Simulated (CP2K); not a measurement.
Cyanocyclopropane has these distinct C atoms: C2 (bonded to C and N), C3 (bonded to 3 C and H) and C4 (bonded to 2 C and 2 H).

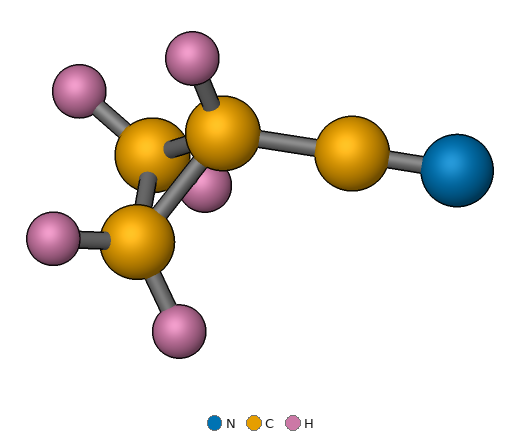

The molecule (nitrogen blue, carbon orange, hydrogen pink).

```xyz
10

N     2.8002   -0.3582   -0.0798
C     1.6824   -0.2242    0.2251
C     0.3040   -0.0571    0.5896
C    -0.7821   -0.6469   -0.3046
C    -0.5893    0.8401   -0.2612
H     0.1196   -0.0630    1.6637
H    -0.4500   -1.1812   -1.1919
H    -1.6432   -1.0785    0.2017
H    -0.1265    1.3224   -1.1194
H    -1.3151    1.4466    0.2768
```

Their partial C K spectra (CP2K XAS_TDP, all-electron GAPW, PBEh(45%), aug-cc-pVDZ, TDA, GW2X-corrected core level, no relativity) are given in random order, each times the number of alike atoms.

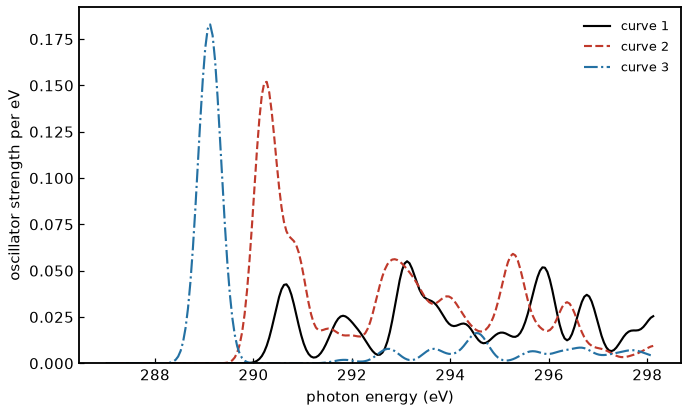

Gaussian full width 0.5 eV, oscillator strength per eV, alike atoms added, rows of zeros left out.

**Question.** Which curve belongs to which atom?

Curve 1: C3 (bonded to 3 C and H), leading line at 290.58 eV (f = 0.010 an atom), ionisation energy 293.32 eV, term value 2.74 eV. Curve 2: C4 (bonded to 2 C and 2 H), leading line at 290.20 eV (f = 0.033 an atom), ionisation energy 292.82 eV, term value 2.62 eV. Curve 3: C2 (bonded to C and N), leading line at 289.02 eV (f = 0.052 an atom), ionisation energy 293.71 eV, term value 4.69 eV. The leading line of an atom is its first one with 35 % of the strongest within 2.5 eV of its lowest line over the strength cut. A line lies at the core ionisation energy, which rises as an atom loses charge to its neighbours or to a π system, less the term value, which is large for a low π* or σ* orbital with weight on that atom.

Run time: 27 s on 2 threads of Arm Neoverse V1, shared host (CP2K, core-level spectrum, PBEh(45%), all-electron, C4H5N, 10 atoms, basis aug-cc-pVDZ).

[Banner, clock and machine lines of the logs are left out without a mark of their own.]

[Logs are printed without paths, hosts, clocks, repeated set-up lines and the standing remarks that a program may print on its own settings, such as how far it seeks lower states.]

[Hosts, paths, dates, database ids (printed as entryN), source tags and the programs' standing remarks are cut or masked in the printed files.]
